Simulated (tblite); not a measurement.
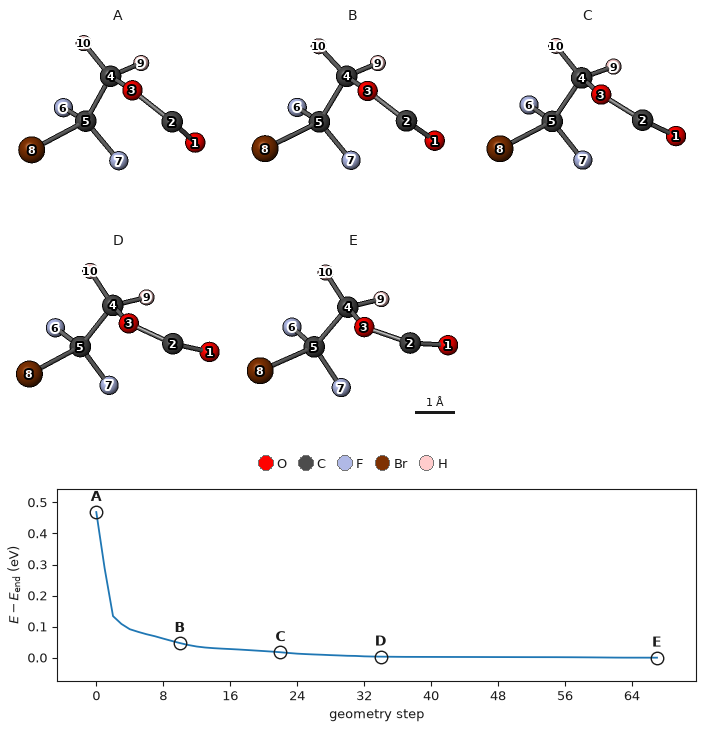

Frames of a relaxation of C₃H₂BrF₂O₂ (multiplicity 2), marked on the history of the run. The picture is a ball-and-stick view, seen at a tilt.

Level of theory: tblite 0.8.0, GFN2-xTB geometry optimisation, gas phase. 

### Describe the path.

The energy falls by 0.469 eV in 67 geometry steps. The atom that moves furthest after the best rigid fit is O1 (0.81 Å). Largest moves by element: O 0.81 Å, F 0.42 Å, H 0.32 Å, Br 0.20 Å, C 0.20 Å. Near-neighbour distances that change, for instance: C5–F6 1.409 → 1.342 Å, O3–C4 1.402 → 1.464 Å, C2–O3 1.330 → 1.279 Å, O1–C2 1.231 → 1.190 Å. Among the angles between lasting bonds that change: O1–C2–O3 126.0° → 135.9°, H9–C4–H10 105.8° → 111.4°, O3–C4–H10 111.6° → 107.2°. Among other motions, groups turn about O3–C4 by about 35°. From step 0 to 10: O1 moves most (0.18 Å), energy −0.422 eV. From step 10 to 22: O1 moves most (0.24 Å), energy −0.030 eV. From step 22 to 34: O1 moves most (0.26 Å), energy −0.014 eV. From step 34 to 67: O1 moves most (0.19 Å), energy −0.003 eV.

Time and hardware: the GFN2-xTB geometry optimisation behind this (10 atoms in its input) took 0.39 s on one thread of Arm Neoverse V1, with a peak memory of 0.18 GiB. The host was shared, so the time is rough.
